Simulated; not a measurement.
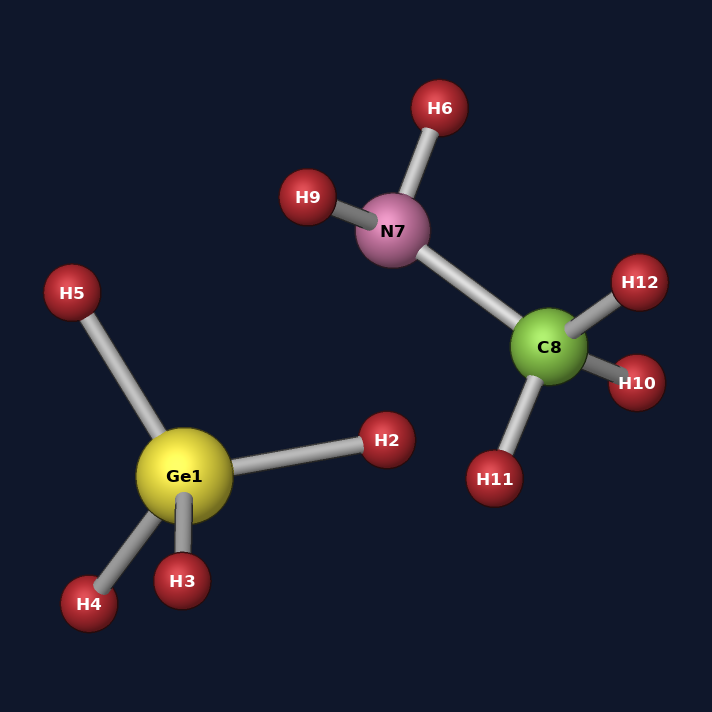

The questions are on Mulliken charges. The computed structure is the end point of a PBE0-D4/def2-TZVP optimisation. Properties computed with RKS PBE0-D4/def2-TZVP.

> Which atom carries the highest charge (most positive or least negative)?

H6, H9 (0.23 e).

> And the lowest?

N7 (−0.54 e).

List the Mulliken charges.

```csv
atom,value (e)
Ge1,0.03
H2,−0.01
H3,−0.01
H4,−0.02
H5,−0.01
H6,0.23
N7,−0.54
C8,−0.26
H9,0.23
H10,0.13
H11,0.13
H12,0.12
```

Mulliken values depend strongly on the basis set and can even reverse the polarity of a bond.

Run time: the PBE0-D4/def2-TZVP run behind this (12 atoms in its input) took 60 s of wall time on 4 threads of Arm Neoverse V2. The host was shared, and the program was a development build.
